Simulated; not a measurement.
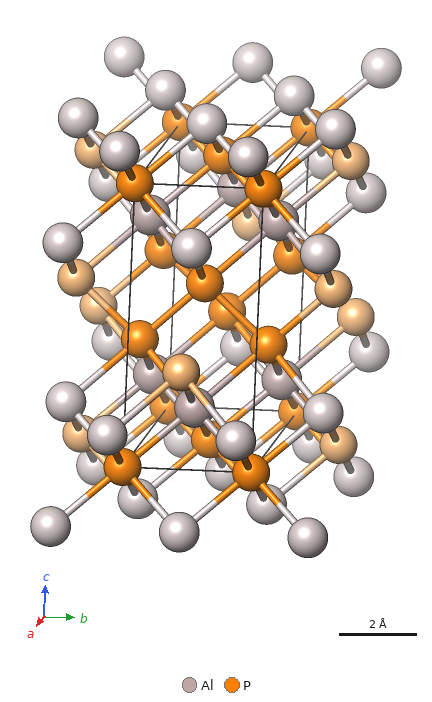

Figure 1. The input geometry (ball-and-stick view of the cell 2 times as large as that of the calculation, set on its symmetry axes, seen slightly off an axis; neighbours outside the cell are drawn fainter). Near neighbours in the crystal (not all of them lie inside the picture): Al has 6 P at 2.42 to 2.66 Å; P has 6 Al at 2.49 to 2.66 Å; P has 3 Al at 2.42 to 2.64 Å and 2 P at 2.32 Å.

Run report: Al2P3, single-point calculation

- system: Al2P3 (C2/m, 5 atoms in the cell)
- method: DFT PBE, scalar-relativistic, plane waves, PAW, no spin polarisation

The structure was made by swapping elements on the sites of another compound; it need not be a known phase. It belongs to a series of runs on one base structure; here: the structure that the rattled tetradymite type (R-3m, No. 166) fell into.

### Input
```yaml
crystal:
  lattice:
    - [3.3791793751, -1.7155944551, 0.0]
    - [3.3791793751, 1.7155944551, 0.0]
    - [-1.8078407635, 0.0, 7.2352177547]
  atoms:
    - { symbol: Al, position: [0.3856694784, 0.3856694784, 0.1951267074] }
    - { symbol: Al, position: [0.6143305216, 0.6143305216, 0.8048732926] }
    - { symbol: P, position: [0.0, 0.0, 0.0] }
    - { symbol: P, position: [0.2714025566, 0.2714025566, 0.607783012] }
    - { symbol: P, position: [0.7285974434, 0.7285974434, 0.392216988] }
basis:
  ecutwfc: 420
kpoints:
  mp_grid: { grid: [6, 6, 4] }
hamiltonian:
  xc: pbe
scf:
  occupations: { method: gaussian, width: 0.1 }
  lower_state_search: "off"
output:
  forces: true
  stress: true
  eigenvalues: true
```

Hardware: 1 thread of Intel Xeon (Granite Rapids), 192 GiB of memory available, shared host.

Run as:
```bash
dft run input.yaml --threads 1 --pin off --max-ram 2560MiB --backend cpu --events-out ev --progress --plain --runs-dir out
```

### The program's output
```
Engine: dft, x86_64-unknown-linux-gnu
Pseudopotentials: kind: paw
Pseudopotential: Al, paw, valence charge 3, recommended cutoff 420 eV (normal), Al.paw
Pseudopotential: P, paw, valence charge 5, recommended cutoff 420 eV (normal), P.paw
Functional definition: PBE
  parameter kappa = 0.804
  parameter beta = 0.06672455060314922
  exchange = pbe_x(kappa = kappa, mu = beta*pi^2/3)
  correlation = pbe_c(beta = beta)
Crystal: 5 atoms, lattice volume = 83.889 Å³
Basis set: ecut = 420 eV, 1655 PW (Γ), exchange–correlation on 54×54×100 points (8 copies of the dense FFT grid, shifted against one another)
Bands: 16, of which v1, the nominal top of the filled ones, is band 11 counted from 1 (10 counted from 0)
Symmetry: 4 space group operations
Space group: C2/m (ITA 12), of the structure as read, at distance tolerance 4.4e-5 Å
k-points: 47 of 144
Non-local potential: Al, projectors of the file, l = 0: 2, l = 1: 2, l = 2: 1
Non-local potential: P, projectors of the file, l = 0: 2, l = 1: 2, l = 2: 2
PAW form: soft (Blöchl's): semilocal exchange-correlation on the pseudo side does not see the compensation charge
PAW one-centre angular grid: Al, 110 points (default); XC on 64 Gauss nodes
PAW one-centre angular grid: P, 110 points (default); XC on 64 Gauss nodes
Initial density: superposition of atomic densities (neutral atoms: chi_scale 0, normalization atom), corrected by the library's trained network
Initial wavefunctions: pseudopotential atomic-orbital guess
Functional: x = pbe(κ = 0.804, μ = 0.2195149727645171), c = pbe(β = 0.06672455060314922)
SCF iter   1: F=—  HF=-3343.034213 eV  |F-HF|=—  |Δ(HF+E_count)|=         —  Δρ=3.69e-3  dr2=3.50e-2  ethr=1.77e-3  ⟨swp⟩=7.5  Hψ=5343  notcnv=0
preconditioner: auto → Kerker (q_TF=auto, 2.166 Å⁻¹)  [metal: Δε(μ)=0.034 eV  Ē_g=8.636 eV  σ=0.100 eV  W_gap=0.19  n_scr=16 (ndim 8)  ℏωp=18.6 eV  f_vac=0.000  D(μ)=1.66/eV (n_scr^D=4)]
SCF iter   2: F=—  HF=-3343.030405 eV  |F-HF|=—  |Δ(HF+E_count)|=   3.81e-3  Δρ=2.19e-3  dr2=1.34e-2  ethr=1.67e-4  ⟨swp⟩=1.3  Hψ=1141  notcnv=0  defer=2
SCF iter   3: F=—  HF=-3343.027933 eV  |F-HF|=—  |Δ(HF+E_count)|=   2.47e-3  Δρ=3.89e-4  dr2=5.34e-4  ethr=6.40e-5  ⟨swp⟩=2.6  Hψ=1044  notcnv=0  defer=2
SCF iter   4: F=—  HF=-3343.027850 eV  |F-HF|=—  |Δ(HF+E_count)|=   8.35e-5  Δρ=1.40e-4  dr2=2.69e-5  ethr=2.54e-6  ⟨swp⟩=2.4  Hψ=1055  notcnv=0  defer=2
SCF iter   5: F=—  HF=-3343.027852 eV  |F-HF|=—  |Δ(HF+E_count)|=   1.83e-6  Δρ=3.57e-5  dr2=1.97e-6  ethr=1.28e-7  ⟨swp⟩=2.3  Hψ=1217  notcnv=0  defer=2
SCF iter   6: F=—  HF=-3343.027852 eV  |F-HF|=—  |Δ(HF+E_count)|=   1.33e-7  Δρ=9.92e-6  dr2=1.01e-7  ethr=9.38e-9  ⟨swp⟩=2.9  Hψ=1242  notcnv=0  defer=2
SCF iter   7: F=-3343.027852 eV  HF=-3343.027852 eV  |F-HF|=2.05e-10  |Δ(HF+E_count)|=   1.02e-8  Δρ=1.63e-6  dr2=2.96e-9  ethr=4.76e-10  ⟨swp⟩=9.6  Hψ=4312  notcnv=0
SCF 1 converged in 7 iterations: F = -3343.027852 eV  dr2 = 2.96e-9
  greatest PAW one-centre occupation: 0.797 electrons in one spin orbital (limit 2), on the P atom at site 4 (counted from 0), in its partial waves of l = 0
```

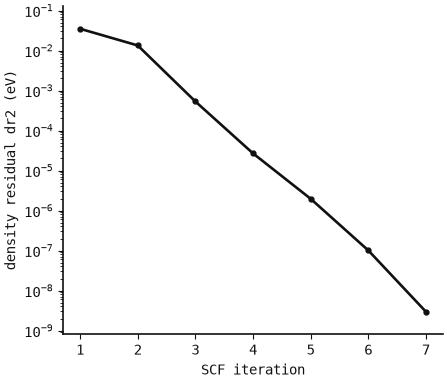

Figure 2. Convergence of the self-consistent field: density residual dr2 against the SCF iteration. The residual falls at every step.

```
SCF converged after 7 iterations
Free energy (F): -3343.027852 eV
Harris-Foulkes:  -3343.027852 eV  (|F-HF|=2.05e-10)
Internal energy: -3343.019142 eV  (E = F + TS)
E sigma→0 (E₀):  -3343.023497 eV
Entropy (-TS):   -0.008710 eV (-1.742 meV/atom)
Fermi energy:    8.477250 eV
--- Per-component energies (eV) ---
  E_band       = 53.852105
  E_kinetic    = 257.964959
  E_local      = -140.220841  (includes V_loc(G=0)·N_el)
  E_nonlocal   = 121.535546
  E_hartree    = 42.960288
  E_xc         = -264.939649
  E_vxc        = -241.702794  (∫ρ·V_xc dr)
  E_paw        = -2642.395167  (= ΣΔE_a)
  E_vpaw       = -29.645404  (= ΣTr[D̂ρ^β])
  E_aug_tail   = 0.000005  (compensation charges beyond the density's cutoff)
  E_ewald      = -717.924283
  E_smearing   = -0.008710  (= −TS)
  E_closure    = 0.000000  (closes the sum)
  Σ components = -3343.027852   (vs F -3343.027852, Δ=0.00e0)
--- Forces (eV/Å), atoms counted from 1 ---
  atom   1  Al     0.01977098    -0.00000000    -0.05789935
  atom   2  Al    -0.01977098     0.00000000     0.05789935
  atom   3  P      0.00000000     0.00000000     0.00000000
  atom   4  P      0.01043068    -0.00000000    -0.06356381
  atom   5  P     -0.01043068     0.00000000     0.06356381
  max |Σ_I F_I| component: 1.73e-18 eV/Å
--- Stress (GPa, compression-positive) ---
       -0.256099       0.000000      -0.257930
        0.000000       0.750390       0.000000
       -0.257933       0.000000      -0.520904
  P = ⅓ Tr σ = -0.0089 GPa (-0.089 kbar)
--- Band table (eV; the first three rows and the last of 47) ---
  k-point 0: bands = ["-5.9582", "-3.7479", "-2.1045", "4.3997", "4.4871", "5.7136", "6.1675", "7.0183", "7.9648", "8.0149", "9.9459", "10.5414", "10.6602", "10.8005", "12.3053", "12.4176"]
  k-point 1: bands = ["-5.8731", "-4.1683", "-1.4077", "2.5545", "5.7034", "6.1042", "6.2871", "7.1365", "8.0275", "8.1640", "9.6737", "10.5046", "10.5783", "10.7213", "12.2848", "12.3501"]
  k-point 2: bands = ["-5.7639", "-4.5002", "-0.5923", "1.4322", "5.6935", "6.0930", "6.7451", "7.9050", "8.0944", "8.3341", "9.0892", "10.3615", "10.3773", "10.9759", "11.7748", "12.3162"]
  k-point 46: bands = ["-4.7764", "-2.5293", "-0.7304", "0.5380", "2.6235", "3.3630", "5.0432", "5.1720", "5.5200", "6.6766", "8.8907", "9.6354", "10.2191", "12.2923", "12.5172", "12.7940"]
```

### Key numbers

| quantity | value |
| --- | --- |
| outcome | converged |
| space group (tolerance 0.01 Å) | C2/m (12) |
| electrons treated | 21 |
| free energy | −3343.0279 eV |
| Fermi energy | 8.477 eV |
| gap on the k-point mesh | none (metallic) |
| pressure | −0.01 GPa |
| largest force (length of the vector) | 0.064 eV/Å |
| wall time | 2 s |
| peak memory | 0.38 GiB |
